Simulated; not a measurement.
# 1T-IrO2 monolayer in a perpendicular field

What dipole does a perpendicular field induce in the 1T-IrO2 monolayer? A positive field points along +c.

Main program and level: unnamed code; plane-wave DFT, PBE-D3(BJ), built-in PAW (set soft_1); PAW set soft_1.

## 1. Starting point

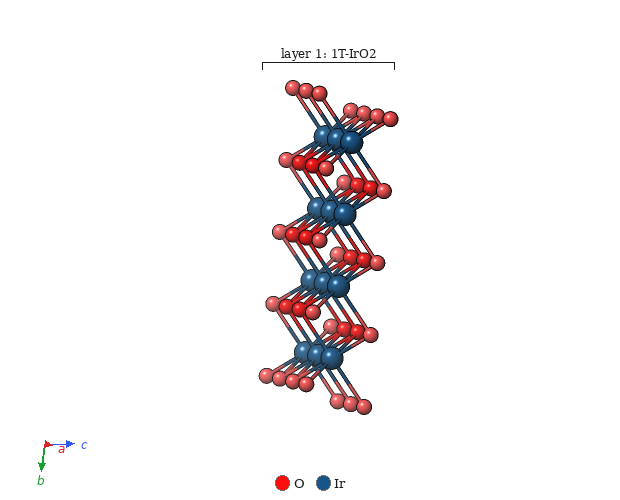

The starting structure, seen from the side, with the c axis across the page (oxygen red, iridium blue). 2×3×1 cells are drawn. Some periodic images of atoms are drawn too.

The cell holds 3 atoms: 2 O and 1 Ir. Its edges and angles: a = 2.810 Å, b = 2.810 Å, c = 35.361 Å, α = 90.0°, β = 90.0°, γ = 120.0°. Vacuum lies along c.

## 2. Relaxation

The starting cell is a guess, so the in-plane lattice and the atoms are relaxed first, with the slab cut off from its images along the normal.

Input file input.yaml:

```yaml
crystal:
  lattice:
    - [2.809607, 0.0, 0.0]
    - [-1.4048035, 2.4331910367, 0.0]
    - [0.0, 0.0, 35.3608367219]
  atoms:
    - { symbol: O, position: [0.6666666667, 0.3333333333, 0.4694459051] }
    - { symbol: Ir, position: [0.0, 0.0, 0.5], spin: 1.0 }
    - { symbol: O, position: [0.3333333333, 0.6666666667, 0.5305540949] }
  periodic: [true, true, false]
magnetization:
  spin_polarized: true
kpoints:
  mp_grid: { grid: [12, 12, 1] }
hamiltonian:
  xc: pbe
  dispersion: d3bj
  pseudopotentials: { kind: paw, paw: { folder: soft_1 } }
scf:
  occupations: { method: fermi_dirac, width: 0.05 }
  convergence: { dr2_threshold: 1.0e-09 }
relax:
  f_tol: 0.004
  max_steps: 90
  cell: {}
output:
  write_potential: true
  write_density: true
  volumetric_format: npy
```

Command:

```
> dft run input.yaml --threads 2 --pin off --max-ram 3072MiB --backend cpu --events-out ev --progress --plain --runs-dir out
```

Numbers of over 12 decimals in the logs are rounded to 6 here.

What it wrote:

```text
Warning: relax.cell: scf.convergence.dr2_threshold = 1e-9 eV is looser than the 2.02859027821e-10 eV advised for a relaxation that steers and ends on the stress (1e-10 eV for each atom of the cell: 3, times the square of relax.cell.stress_2d_tol = 0.05 N/m over 12.2 Å (the atoms' height at the walk's start and 5 Å past either face), 4.112e-2 GPa, over a crystal's default 0.05). What an SCF threshold leaves in a stress goes as its square root, and in the free energy as the threshold itself, and one threshold admits the most on a small cell: [figures from the program's tests cut] Set scf.convergence.dr2_threshold to 2.02859027821e-10 eV or tighter. [rest of the remark cut]
Engine: dft, aarch64-unknown-linux-gnu
Pseudopotentials: kind: paw
Pseudopotential: O, paw, valence charge 6, recommended cutoff 420 eV (normal), soft_1/O.paw
Pseudopotential: Ir, paw, valence charge 17, recommended cutoff 420 eV (normal), soft_1/Ir.paw
Functional definition: PBE
  parameter kappa = 0.804
  parameter beta = 0.066725
  exchange = pbe_x(kappa = kappa, mu = beta*pi^2/3)
  correlation = pbe_c(beta = beta)
Crystal: 3 atoms, lattice volume = 241.738 Å³
Basis set: ecut = 420 eV, 4763 PW (Γ), exchange–correlation on 40×40×480 points (8 copies of the dense FFT grid, shifted against one another)
Bands: 19, of which v1, the nominal top of the filled ones, is band 15 counted from 1 (14 counted from 0)
Symmetry: 12 space group operations
Space group: P-3m1 (ITA 164), of the structure as read, at distance tolerance 6.2e-5 Å
Magnetic group: BNS 164.85 (UNI 1315), of the structure as read, at distance tolerance 6.2e-5 Å
k-points: 19 of 144
Non-local potential: O, projectors of the file, l = 0: 2, l = 1: 2, l = 2: 1
Non-local potential: Ir, projectors of the file, l = 0: 3, l = 1: 2, l = 2: 2, l = 3: 1
PAW form: soft (Blöchl's): semilocal exchange-correlation on the pseudo side does not see the compensation charge
PAW one-centre angular grid: O, 110 points (default); XC on 64 Gauss nodes
PAW one-centre angular grid: Ir, 590 points (default); XC on 64 Gauss nodes
Initial density: superposition of atomic densities (neutral atoms: chi_scale 0, normalization atom)
Starting moments: Σ|m| = 1 μB on 1 of 3 sites
Initial wavefunctions: pseudopotential atomic-orbital guess
Functional: x = pbe(κ = 0.804, μ = 0.219515), c = pbe(β = 0.066725)
SCF iter   1: F=—  HF=-13069.408877 eV  |F-HF|=—  |Δ(HF+E_count)|=         —  Δρ=3.44e-2 (↑3.44e-2 ↓2.98e-2)  dr2=8.35e0  dr2_m=4.77e-2  M=0.948 μB ∫|m|=0.948 μB  β_m=0.30  ethr=3.10e-3  ⟨swp⟩=14.0  Hψ=6712  notcnv=0
Mixer restart at iter 1: flushing history
preconditioner: auto → LDOS  [metal: Δε(μ)=0.011 eV  Ē_g=13.953 eV  σ=0.050 eV  W_gap=0.06  n_scr=20 (ndim 8)  ℏωp=10.9 eV  f_vac=0.845  D(μ)=1.59/eV (n_scr^D=12)]
spin=Collinear: LDOS preconditioning applied to the charge; magnetization (m = ρ↑ − ρ↓) channel mixes plain (no charge-response kernel on spin).
SCF iter   2: F=—  HF=-13068.405381 eV  |F-HF|=—  |Δ(HF+E_count)|=    1.00e0  Δρ=2.22e-2 (↑2.22e-2 ↓1.84e-2)  dr2=3.66e0  dr2_m=3.04e-2  M=0.988 μB ∫|m|=0.988 μB  β_m=0.56  ethr=3.10e-3  ⟨swp⟩=3.7  Hψ=1861  notcnv=0
SCF iter   3: F=—  HF=-13067.633300 eV  |F-HF|=—  |Δ(HF+E_count)|=   7.72e-1  Δρ=4.45e-3 (↑3.09e-3 ↓4.45e-3)  dr2=2.38e-2  dr2_m=1.53e-2  M=0.999 μB ∫|m|=1.002 μB  β_m=0.67  ethr=3.10e-3  ⟨swp⟩=4.6  Hψ=1849  notcnv=0
SCF iter   4: F=—  HF=-13067.682755 eV  |F-HF|=—  |Δ(HF+E_count)|=         —  Δρ=2.08e-3 (↑9.75e-4 ↓2.08e-3)  dr2=2.78e-3  dr2_m=4.27e-3  M=0.991 μB ∫|m|=0.994 μB  β_m=0.67  ethr=8.20e-5  ⟨swp⟩=6.0  Hψ=2525  notcnv=0
SCF iter   5: F=—  HF=-13067.684436 eV  |F-HF|=—  |Δ(HF+E_count)|=   1.68e-3  Δρ=7.51e-4 (↑3.96e-4 ↓7.51e-4)  dr2=2.63e-4  dr2_m=6.32e-4  M=0.990 μB ∫|m|=0.995 μB  β_m=0.83  ethr=9.59e-6  ⟨swp⟩=4.7  Hψ=1860  notcnv=0
SCF iter   6: F=—  HF=-13067.684822 eV  |F-HF|=—  |Δ(HF+E_count)|=   3.86e-4  Δρ=1.30e-4 (↑1.30e-4 ↓5.72e-5)  dr2=4.65e-5  dr2_m=9.02e-6  M=0.991 μB ∫|m|=0.996 μB  β_m=0.83  ethr=9.07e-7  ⟨swp⟩=3.9  Hψ=2133  notcnv=0
SCF iter   7: F=—  HF=-13067.684856 eV  |F-HF|=—  |Δ(HF+E_count)|=   3.40e-5  Δρ=5.62e-5 (↑5.62e-5 ↓3.88e-5)  dr2=1.71e-5  dr2_m=4.28e-7  M=0.991 μB ∫|m|=0.996 μB  β_m=0.71  ethr=1.60e-7  ⟨swp⟩=3.7  Hψ=1783  notcnv=0
SCF iter   8: F=—  HF=-13067.684854 eV  |F-HF|=—  |Δ(HF+E_count)|=   2.07e-6  Δρ=2.40e-5 (↑2.40e-5 ↓2.14e-5)  dr2=4.75e-6  dr2_m=3.60e-8  M=0.991 μB ∫|m|=0.996 μB  β_m=0.70  ethr=5.89e-8  ⟨swp⟩=3.2  Hψ=1365  notcnv=0
SCF iter   9: F=—  HF=-13067.684855 eV  |F-HF|=—  |Δ(HF+E_count)|=   1.09e-6  Δρ=6.13e-6 (↑4.76e-6 ↓6.13e-6)  dr2=1.88e-7  dr2_m=7.10e-9  M=0.991 μB ∫|m|=0.996 μB  β_m=0.67  ethr=1.64e-8  ⟨swp⟩=3.7  Hψ=1607  notcnv=0
SCF iter  10: F=—  HF=-13067.684855 eV  |F-HF|=—  |Δ(HF+E_count)|=   3.71e-7  Δρ=1.12e-6 (↑1.12e-6 ↓9.76e-7)  dr2=2.47e-9  dr2_m=8.95e-10  M=0.991 μB ∫|m|=0.996 μB  β_m=0.83  ethr=6.48e-10  ⟨swp⟩=3.4  Hψ=1686  notcnv=0
SCF iter  11: F=—  HF=-13067.684855 eV  |F-HF|=—  |Δ(HF+E_count)|=   9.08e-8  Δρ=4.07e-7 (↑2.26e-7 ↓4.07e-7)  dr2=4.39e-10  dr2_m=1.05e-10  M=0.991 μB ∫|m|=0.996 μB  β_m=0.80  ethr=8.53e-12  ⟨swp⟩=3.9  Hψ=1932  notcnv=0
SCF iter  12: F=-13067.684855 eV  HF=-13067.684855 eV  |F-HF|=3.06e-10  |Δ(HF+E_count)|=   1.40e-8  Δρ=7.22e-8 (↑6.78e-8 ↓7.22e-8)  dr2=1.34e-11  dr2_m=4.23e-12  M=0.991 μB ∫|m|=0.996 μB  ethr=1.51e-12  ⟨swp⟩=9.2  Hψ=6176  notcnv=0
SCF 1 converged in 12 iterations: F = -13067.684855 eV  dr2 = 1.34e-11
  greatest PAW one-centre occupation: 1.000 electrons in one spin orbital (limit 2), on the Ir atom at site 1 (counted from 0), in its partial waves of l = 0
relax step   1: F+E_penalty+E_count = -13067.68485532 eV  Δ(F+E_penalty+E_count) = +0.000e0 eV  max|allowed force component| = 2.277e0 eV/Å  Δτ_max = 0.0000 Å  P = +27.890 N/m  Ω = 241.738 Å³  fix = [c, alpha, beta]  reactions: c +0.000 N/m  (12 SCF iters, accepted)
Crystal: 3 atoms, lattice volume = 265.950 Å³
Basis set: ecut = 420 eV, 5111 PW (Γ), exchange–correlation on 40×40×480 points (8 copies of the dense FFT grid, shifted against one another)
Initial density: handed on by an earlier stage of this run
Starting moments: Σ|m| = 1 μB on 1 of 3 sites; this step starts from the density that it was given
Initial wavefunctions: those handed on with the density
iter 1 solved again at ethr=3.37e-4 eV; its pass at ethr=3.10e-3 eV (dr2=9.79e-2 eV) is discarded
[...]
relax step   9: F+E_penalty+E_count = -13068.81562095 eV  Δ(F+E_penalty+E_count) = -5.456e-3 eV  max|allowed force component| = 2.549e-2 eV/Å  Δτ_max = 0.0111 Å  P = +0.232 N/m  Ω = 300.119 Å³  energy of the carried Pulay correction = -1.349e-3 eV  fix = [c, alpha, beta]  reactions: c +0.000 N/m  (10 SCF iters, accepted)
relax step  10: F+E_penalty+E_count = -13068.81562287 eV  Δ(F+E_penalty+E_count) = -1.914e-6 eV  max|allowed force component| = 1.522e-4 eV/Å  Δτ_max = 0.0048 Å  P = +0.034 N/m  Ω = 301.026 Å³  energy of the carried Pulay correction = -1.682e-3 eV  fix = [c, alpha, beta]  reactions: c +0.000 N/m  (9 SCF iters, accepted)
iter 1 solved again at ethr=1.02e-7 eV; its pass at ethr=3.10e-3 eV (dr2=2.95e-5 eV) is discarded
SCF iter   1: F=—  HF=-13068.816669 eV  |F-HF|=—  |Δ(HF+E_count)|=         —  Δρ=3.06e-5 (↑3.06e-5 ↓3.06e-5)  dr2=1.67e-6  dr2_m=7.58e-12  M=-0.000 μB ∫|m|=0.000 μB  β_m=0.65  ethr=1.02e-7  ⟨swp⟩=6.8  Hψ=9870  notcnv=0
preconditioner: auto → LDOS  [metal: Δε(μ)=0.009 eV  Ē_g=11.953 eV  σ=0.050 eV  W_gap=0.05  n_scr=18 (ndim 8)  ℏωp=9.8 eV  f_vac=0.861  D(μ)=3.41/eV (n_scr^D=16)]
spin=Collinear: LDOS preconditioning applied to the charge; magnetization (m = ρ↑ − ρ↓) channel mixes plain (no charge-response kernel on spin).
SCF iter   2: F=—  HF=-13068.817161 eV  |F-HF|=—  |Δ(HF+E_count)|=   4.92e-4  Δρ=1.05e-5 (↑1.05e-5 ↓1.05e-5)  dr2=2.31e-7  dr2_m=4.29e-12  M=-0.000 μB ∫|m|=0.000 μB  β_m=0.58  ethr=5.75e-9  ⟨swp⟩=3.2  Hψ=1554  notcnv=0
SCF iter   3: F=—  HF=-13068.817317 eV  |F-HF|=—  |Δ(HF+E_count)|=   1.57e-4  Δρ=2.14e-6 (↑2.12e-6 ↓2.14e-6)  dr2=1.39e-8  dr2_m=2.90e-12  M=-0.000 μB ∫|m|=0.000 μB  β_m=0.73  ethr=7.98e-10  ⟨swp⟩=3.3  Hψ=1699  notcnv=0
SCF iter   4: F=—  HF=-13068.817333 eV  |F-HF|=—  |Δ(HF+E_count)|=   1.51e-5  Δρ=3.45e-7 (↑3.43e-7 ↓3.45e-7)  dr2=8.85e-10  dr2_m=1.52e-12  M=-0.000 μB ∫|m|=0.000 μB  β_m=0.74  ethr=4.80e-11  ⟨swp⟩=4.2  Hψ=1785  notcnv=0
iter 5 met the thresholds in force, and the SCF goes on: an eigenvalue changes by 1.42 meV, over its tolerance of 0.05 meV (output.eigenvalues, Limitations)
SCF iter   5: F=-13068.817333 eV  HF=-13068.817333 eV  |F-HF|=2.04e-7  |Δ(HF+E_count)|=   1.36e-8  Δρ=1.43e-7 (↑1.43e-7 ↓1.43e-7)  dr2=1.35e-10  dr2_m=6.17e-13  M=-0.000 μB ∫|m|=0.000 μB  β_m=0.86  ethr=3.05e-12  ⟨swp⟩=17.1  Hψ=6557  notcnv=0
iter 6 met the thresholds in force, and the SCF goes on: an eigenvalue changes by 0.07 meV, over its tolerance of 0.05 meV (output.eigenvalues, Limitations)
SCF iter   6: F=-13068.817333 eV  HF=-13068.817333 eV  |F-HF|=3.33e-9  |Δ(HF+E_count)|=   2.00e-7  Δρ=2.96e-8 (↑2.38e-8 ↓2.96e-8)  dr2=4.57e-12  dr2_m=3.03e-13  M=-0.000 μB ∫|m|=0.000 μB  β_m=1.00  ethr=1.00e-12  ⟨swp⟩=10.2  Hψ=5247  notcnv=0
Mixer restart at iter 6: flushing history
SCF iter   7: F=-13068.817333 eV  HF=-13068.817333 eV  |F-HF|=2.73e-11  |Δ(HF+E_count)|=   3.42e-9  Δρ=2.20e-8 (↑2.20e-8 ↓1.95e-8)  dr2=4.20e-12  dr2_m=1.90e-13  M=-0.000 μB ∫|m|=0.000 μB  ethr=1.00e-12  ⟨swp⟩=7.7  Hψ=4362  notcnv=0
the starting moments were not kept: the SCF closed with an absolute magnetisation of 5.1e-6 μB, where they sum to 1 μB in size (1 site). That is at most 0.1 of that sum. Measured as dr2_m measures the in/out step, that magnetisation stands 8.3e-12 eV from none, at or under the dr2_threshold of 1.0e-9 eV: it is no larger than a step whose dr2_m would equal this threshold.
SCF 11 converged in 7 iterations: F = -13068.817333 eV  dr2 = 4.20e-12
relax step  11: F+E_penalty+E_count = -13068.81733275 eV  Δ(F+E_penalty+E_count) = -1.710e-3 eV  max|allowed force component| = 4.420e-4 eV/Å  Δτ_max = 0.0000 Å  P = +0.047 N/m  Ω = 301.026 Å³  fix = [c, alpha, beta]  reactions: c +0.000 N/m  stress off target by 4.67e-2 N/m on what of the cell is left free  SCF on the basis re-selected at this cell (its energy is not comparable with the rows above)  (7 SCF iters)
basis re-selected at this cell: Δ(F+E_penalty+E_count) = -1.710e-3 eV, ΔP = +0.013 N/m vs the last step (what re-selecting the basis moved, of the pressure what is left beyond the Pulay correction that the steps carried, after the strain that the cell walked since its last selection, with what the two solves' SCF thresholds leave and, on support functions, any second-order correction that the steps lacked; it is no m [...]
WARN: The output density's exchange-correlation potential varies sharply where the density is thin. Do not read a vacuum level from v_tot or v_xc, or from such a field of the output density. On a cell that repeats whose density bears no net charge and no dipole along the vacuum's axis use v_es (v_loc + v_h of the components); under efield.dipole_correction with no amplitude use v_es + v_field, which holds any externa [...]
SCF converged after 7 iterations
an eigenvalue changed by more than its tolerance at an iteration that met the thresholds in force, so the SCF went on 2 times, its first undamped step at iteration 6: the last check found none over its tolerance
Magnetization: -0.0000 μB (14.5000 up, 14.5000 down)
Absolute magnetization: 0.0000 μB (∫|ρ↑−ρ↓|, with the PAW one-centre terms)
Spin contamination: 0.0000 ħ² per cell (⟨S²⟩ above its minimum at these occupations)
Per-site moments (μB) at R_I (Å): [(-8.591779721198272e-7, 0.833767), (-2.3045368395178307e-6, 0.833767), (-8.591779720516972e-7, 0.833767)]
Free energy (F): -13068.817333 eV
Harris-Foulkes:  -13068.817333 eV  (|F-HF|=2.73e-11)
Internal energy: -13068.791330 eV  (E = F + TS)
E sigma→0 (E₀):  -13068.804331 eV
Entropy (-TS):   -0.026003 eV (-8.668 meV/atom)
Fermi energy:    -6.323021 eV
--- Per-component energies (eV) ---
  E_band       = -810.731335
  E_kinetic    = 872.503486
  E_local      = -73535.422351  (includes V_loc(G=0)·N_el)
  E_nonlocal   = 295.684418
  E_hartree    = 36178.476357
  E_xc         = -370.231273
  E_vxc        = -435.087729  (∫ρ·V_xc dr)
  E_paw        = -9589.362419  (= ΣΔE_a)
  E_vpaw       = -365.363870  (= ΣTr[D̂ρ^β])
  E_aug_tail   = 0.002045  (compensation charges beyond the density's cutoff)
  E_ewald      = 33079.936278
  E_disp       = -0.377871  (pairwise vdW)
  E_smearing   = -0.026003  (= −TS)
  E_closure    = 0.000000  (closes the sum)
  Σ components = -13068.817333   (vs F -13068.817333, Δ=0.00e0)
--- Forces (eV/Å), atoms counted from 1 ---
  atom   1  O     -0.00000000    -0.00000000    -0.00044204
  atom   2  Ir     0.00000000     0.00000000     0.00000000
  atom   3  O     -0.00000000     0.00000000     0.00044204
  max |Σ_I F_I| component: 1.39e-17 eV/Å
--- 2D stress c σ (N/m, compression-positive) ---
        0.046679      -0.000000      -0.000000
       -0.000000       0.046679      -0.000000
       -0.000000      -0.000000       0.000000
  P = ½ c Tr σ = 0.0467 N/m
--- Band table (eV; the first three rows and the last of 38) ---
  k-point 0 ↑: bands = [... 11 lower, -9.2631, -8.2634, -8.2634, -5.8385, -1.9338, -1.9338, -1.6695, -0.5183]
  k-point 1 ↑: bands = [... 11 lower, -9.2717, -7.9091, -7.9056, -5.8022, -2.2723, -2.0180, -1.4414, -0.3315]
  k-point 2 ↑: bands = [... 11 lower, -9.1316, -7.4824, -7.3886, -5.8284, -2.9450, -2.2162, -0.7981, 0.1042]
  k-point 18 ↓: bands = [... 11 lower, -9.9175, -8.0581, -6.3610, -6.3610, -3.3653, -3.3653, 4.1297, 4.2510]
  the weakly bound empty levels are not read free of the cell's end (no_gap_told)
--- Relaxed structure (9 steps of the walk, 8 accepted, 2 SCFs on fresh bases) ---
  F+E_penalty+E_count = -13068.81733275 eV   max|allowed force component| = 4.420e-4 eV/Å   (the final SCF, on the basis selected at the relaxed cell)
  cell:  # Å, volume = 301.0257 Å³
    - [3.135272, 0.0, 0]
    - [-1.567636, 2.715225, 0]
    - [0, 0, 35.3608367219]
  atoms:
    - { symbol: O, position: [0.666667, 0.333333, 0.474567] }
    - { symbol: Ir, position: [0, 0, 0.5] }
    - { symbol: O, position: [0.333333, 0.666667, 0.525433] }
```

Wall time 2.3 min (2 threads of Arm Neoverse N1, shared host); peak memory 0.62 GiB; 4.4 min of CPU time.

The steps of the relaxation:

```tsv
step	energy less that of the first step (eV)	largest force component (eV/Å)	volume (Å³)
1	0.0000	2.2766	241.74
2	-0.7234	0.0530	265.95
3	-0.9970	0.7557	290.27
4	-0.9895	0.0310	308.53
5	-1.0435	0.1437	297.29
6	-1.0454	0.0343	296.70
7	-1.0457	0.0008	296.18
8*	-1.1253	0.0112	296.18
9	-1.1308	0.0255	300.12
10	-1.1308	0.0002	301.03
11*	-1.1325	0.0004	301.03
```

Relaxation steps marked * repeat the geometry before them on a plane-wave basis chosen anew for their cell, so energy and pressure can jump there. Relaxation step 4 was tried and not accepted.

The run keeps the 12 symmetry operations that it works with, so distortions that break them were not tested.

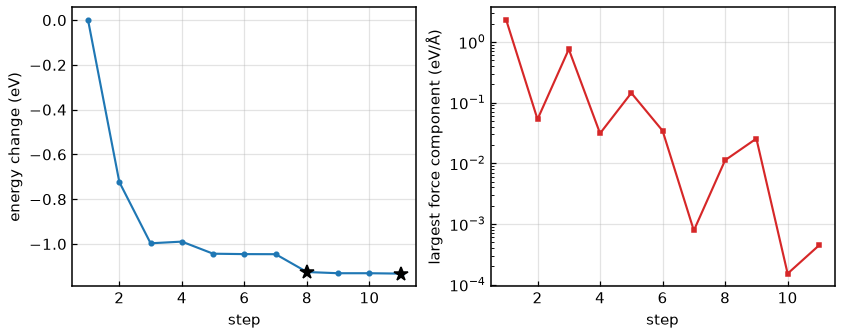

Energy and largest force along the relaxation. Stars mark steps on a basis chosen anew.

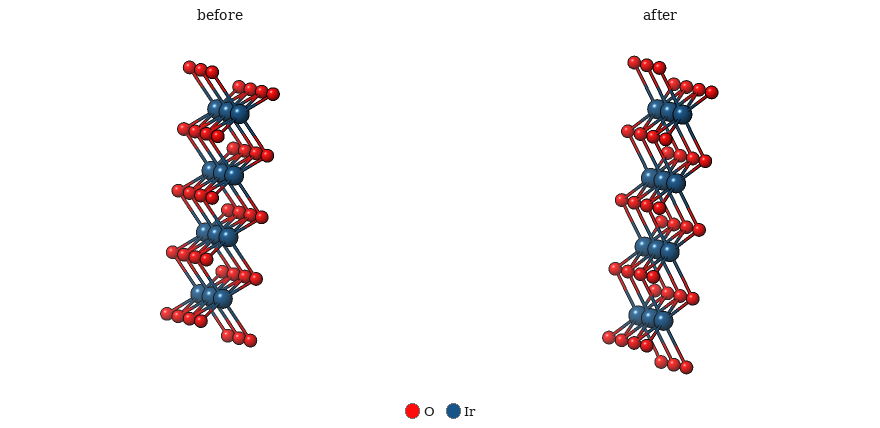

The structure before and after the relaxation, drawn at the same scale.

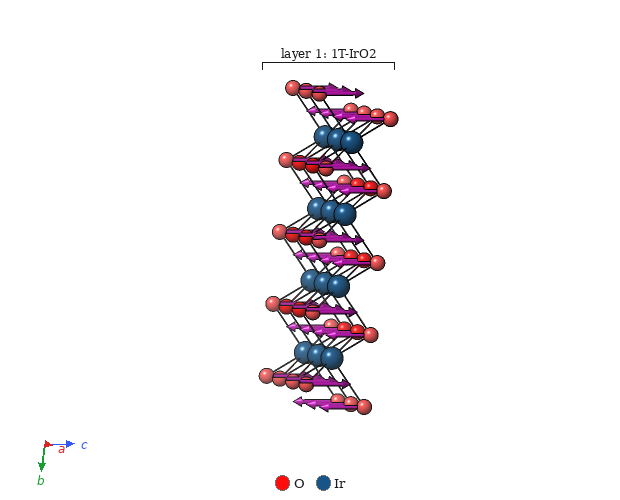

Displacements in the relaxation, exaggerated, measured against the changing cell; the longest in the cell stands for 0.18 Å. 2×3×1 cells are drawn. Some periodic images of atoms are drawn too.

```tsv
cell as run	before	after	change
a (Å)	2.810	3.135	+11.6 %
b (Å)	2.810	3.135	+11.6 %
```

The atoms that moved most (Å, along periodic axes as changes of fractional coordinates times the final cell, across vacuum about the mean position):

```tsv
atom	dx	dy	dz	length
O1	0.000	0.000	0.181	0.181
O3	0.000	0.000	-0.181	0.181
```

The relaxed structure:

```cif
data_structure
_symmetry_space_group_name_H-M 'P 1'
_symmetry_Int_Tables_number 1
_cell_length_a 3.1353
_cell_length_b 3.1353
_cell_length_c 35.3608
_cell_angle_alpha 90.000
_cell_angle_beta 90.000
_cell_angle_gamma 120.000
_cell_volume 301.03
loop_
_atom_site_label
_atom_site_type_symbol
_atom_site_fract_x
_atom_site_fract_y
_atom_site_fract_z
_atom_site_occupancy
O1 O 0.66667 0.33333 0.47457 1
Ir2 Ir 0.00000 0.00000 0.50000 1
O3 O 0.33333 0.66667 0.52543 1
```

This step gave:

* energy at zero smearing: -13068.8043 eV

The lattice constant a goes from 2.810 to 3.135 Å.

(Part 1 of 2 ends here.)

[Logs are printed without paths, hosts, clocks, repeated set-up lines and the standing remarks that a program may print on its own settings, such as how far it seeks lower states.]

[Hosts, paths, dates, database ids (printed as entryN), source tags and the programs' standing remarks are cut or masked in the printed files.]

[Maps of the electrostatic potential energy from the program leave out the sawtooth potential of an applied field or a dipole correction, so their vacuum need not be flat; planar profiles and work functions include it.]
